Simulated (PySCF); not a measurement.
# NMR shielding calculation of C₅H₉NSi₂

- system: C₅H₉NSi₂, SMILES [SiH3][SiH2]c1ccncc1
- method: GIAO PBE0/pcSseg-1 NMR shielding, non-relativistic, gas phase (PySCF 2.14.0)

The geometry comes from this level: GFN2-xTB. Figures and captions count atoms from 1; the log counts them from 0 in places.

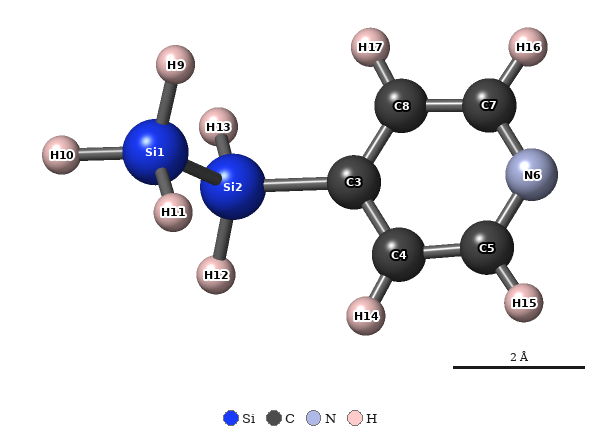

Figure 1. The structure as given in the input (ball-and-stick view, seen at a tilt; atoms are numbered from 1 in the order of the input). Bond lengths as drawn: C–C 1.38 to 1.39 Å, C–H 1.08 Å, C–N 1.32 Å, C–Si 1.89 Å, H–Si 1.46 to 1.47 Å and Si–Si 2.31 Å.

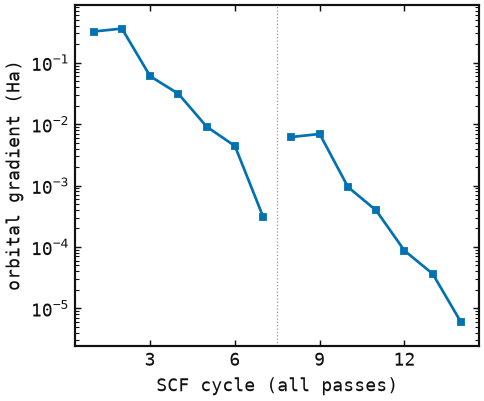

Figure 2. Convergence of the self-consistent field: orbital gradient against the SCF cycle. The dotted line marks the change from a coarse to the final integration grid. The first 7 cycles use a coarse grid, the final grid takes over at cycle 8, and the field converges after 14 cycles in all.

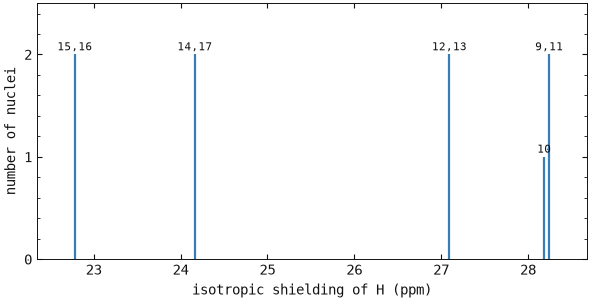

Figure 3. Isotropic shieldings of the hydrogen nuclei in this fixed geometry, labelled by atom number; shielding grows to the right, so chemical shift grows to the left. The least shielded is H15 (22.8 ppm), the most shielded H11 (28.2 ppm).

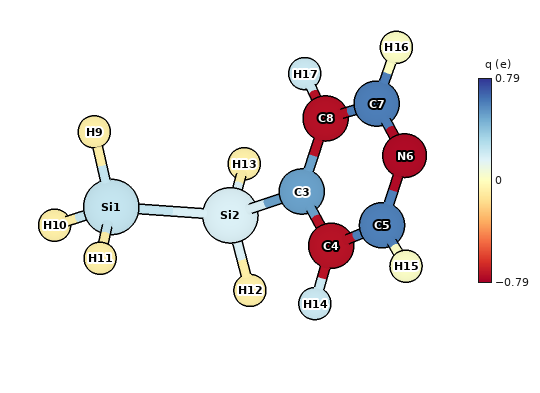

Figure 4. ESP-fitted charges, as the colour of each atom (ball-and-stick view, seen at a tilt; atoms are numbered from 1 in the order of the input). By element: Si +0.17 to +0.24, C −0.73 to +0.60, N −0.75 and H −0.08 to +0.22 e.

The input that produced these results follows, with the program's output.

The input:
```
{"job": {"kind": "nmr", "xc": "PBE0", "basis": "pcSseg-1"}, "charge": 0, "multiplicity": 1}
Si     2.886215     0.211404    -0.667062
Si     1.407073    -0.296685     1.039104
C     -0.370538    -0.122878     0.414758
C     -1.043211    -1.185581    -0.182108
C     -2.332430    -0.999313    -0.651779
N     -2.977436     0.152385    -0.570312
C     -2.345069     1.170799    -0.011750
C     -1.056442     1.086327     0.487854
H      2.719286     1.580881    -1.161776
H      4.273991     0.085141    -0.215827
H      2.729256    -0.675914    -1.822948
H      1.528822    -1.671887     1.543998
H      1.516201     0.587503     2.208331
H     -0.566128    -2.150707    -0.274218
H     -2.881668    -1.808199    -1.117218
H     -2.904369     2.096794     0.034870
H     -0.590551     1.951960     0.936172
```

The first line tells a small driver script what to run in PySCF; the rest is the geometry in Å.

Run as:
```bash
OMP_NUM_THREADS=1 python <driver script> task.json out
```

What the program printed:
```
coarse grid: 15320 points
cycle   1  E = -828.9994753230  dE =  1.060e+00  |g| = 3.221e-01  |ddm| = 3.920e+00
cycle   2  E = -828.9969252104  dE =  2.550e-03  |g| = 3.594e-01  |ddm| = 8.612e-01
cycle   3  E = -829.0278136497  dE = -3.089e-02  |g| = 6.026e-02  |ddm| = 4.368e-01
cycle   4  E = -829.0283219749  dE = -5.083e-04  |g| = 3.115e-02  |ddm| = 5.315e-02
cycle   5  E = -829.0285235166  dE = -2.015e-04  |g| = 9.083e-03  |ddm| = 3.705e-02
cycle   6  E = -829.0285405339  dE = -1.702e-05  |g| = 4.401e-03  |ddm| = 1.387e-02
cycle   7  E = -829.0285459023  dE = -5.368e-06  |g| = 3.075e-04  |ddm| = 4.531e-03
final grid: 139232 points
cycle   8  E = -829.0723474517  dE = -2.809e-05  |g| = 6.165e-03  |ddm| = 3.422e-02
cycle   9  E = -829.0723452881  dE =  2.164e-06  |g| = 6.914e-03  |ddm| = 1.496e-02
cycle  10  E = -829.0723572345  dE = -1.195e-05  |g| = 9.461e-04  |ddm| = 7.861e-03
cycle  11  E = -829.0723574000  dE = -1.655e-07  |g| = 3.924e-04  |ddm| = 1.164e-03
cycle  12  E = -829.0723574340  dE = -3.400e-08  |g| = 8.701e-05  |ddm| = 4.126e-04
cycle  13  E = -829.0723574356  dE = -1.565e-09  |g| = 3.643e-05  |ddm| = 1.040e-04
cycle  14  E = -829.0723574359  dE = -3.524e-10  |g| = 5.955e-06  |ddm| = 4.206e-05
converged SCF energy = -829.0723574359

GIAO shielding tensors (ppm)
atom      isotropic    diamagn.    paramagn.     s11        s22        s33       span
  0 Si     463.583     880.272    -416.688    452.202    459.453    479.096     26.894
  1 Si     419.597     882.714    -463.117    379.658    414.446    464.688     85.030
  2 C       39.750     260.826    -221.076    -60.432    -14.638    194.320    254.752
  3 C       51.825     256.699    -204.874    -67.782     52.011    171.247    239.029
  4 C       31.833     251.271    -219.437    -78.799     27.288    147.011    225.811
  5 N      -95.058     331.601    -426.659   -418.694   -177.401    310.922    729.616
  6 C       31.835     251.270    -219.435    -78.810     27.297    147.019    225.829
  7 C       51.834     256.690    -204.856    -67.788     52.045    171.245    239.033
  8 H       28.244      29.426      -1.182     24.538     26.781     33.412      8.874
  9 H       28.187      28.394      -0.207     24.962     25.248     34.350      9.388
 10 H       28.244      29.430      -1.186     24.536     26.786     33.409      8.873
 11 H       27.095      30.076      -2.982     23.384     25.884     32.015      8.631
 12 H       27.096      30.076      -2.980     23.381     25.888     32.018      8.637
 13 H       24.164      33.945      -9.781     20.942     21.849     29.702      8.760
 14 H       22.782      29.092      -6.310     18.805     22.477     27.064      8.260
 15 H       22.783      29.090      -6.307     18.807     22.476     27.067      8.260
 16 H       24.165      33.942      -9.776     20.944     21.851     29.701      8.758
```

Results in brief:

- outcome: converged
- total energy: −829.072357 hartree
- HOMO: −7.38 eV
- LUMO: −1.21 eV
- dipole moment: 1.91 D
- isotropic shielding, Si: 419.6 to 463.6 ppm
- isotropic shielding, C: 31.8 to 51.8 ppm
- isotropic shielding, N: −95.1 ppm
- isotropic shielding, H: 22.8 to 28.2 ppm
- hardware: 1 CPU thread, shared host
- wall time: 31 s
- peak memory: 0.86 GiB

Hardware: one thread of Arm Neoverse V1. The machine was shared with other jobs.
